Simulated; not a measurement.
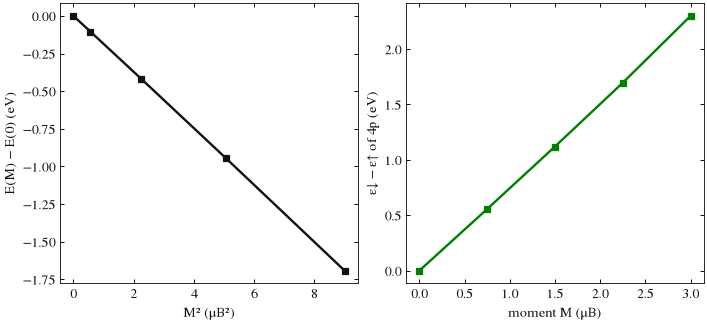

For As in [Ar] 3d10 4s2 4p3, the spin moment of the 4p shell is fixed at a series of values. Theory: non-relativistic Kohn-Sham, PBE, spin-polarised, spherical densities, point nucleus (computed with the in-house radial solver). The plot shows the energy and the exchange splitting.

Describe both curves.

The energy falls with the moment, to −1.69 eV at M = 3 μB, the largest moment run, in line with Hund's first rule (at fractional spins the functional's fractional-spin error adds to the fall). A fit E = −I M²/4 gives an exchange integral I of about 0.75 eV, and the exchange splitting grows nearly in proportion to M, to 2.30 eV (0.77 eV per μB).

Time and hardware: 5 timed runs behind this needed 0.17 s of wall time each, on one thread (processor not recorded).
